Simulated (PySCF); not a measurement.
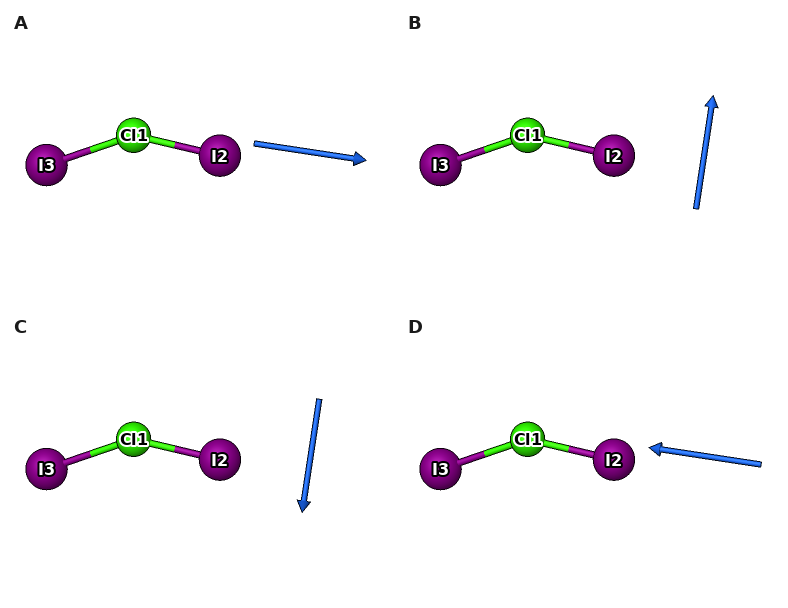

The same molecule four times, each with an arrow. State: neutral, doublet. Computed geometry: PBE0/def2-SVP with core potentials optimisation. Method: UKS-based PBE0, Cl def2-SVP, I def2-SVP with ECP28; scalar-relativistic core potentials; density fitting (PySCF 2.14.0).

Question: Which arrow points along the dipole moment, from the negative to the positive end?

Answer: A. The dipole moment is 1.25 D; it points from the side of I3 to the side of I2 (the outermost atoms at the two ends).

Timing: the PySCF run behind this (3 atoms in its input) took 24 s of wall time on 2 threads of AMD EPYC 9R45 (Zen 5). The host was shared, so the time is rough.
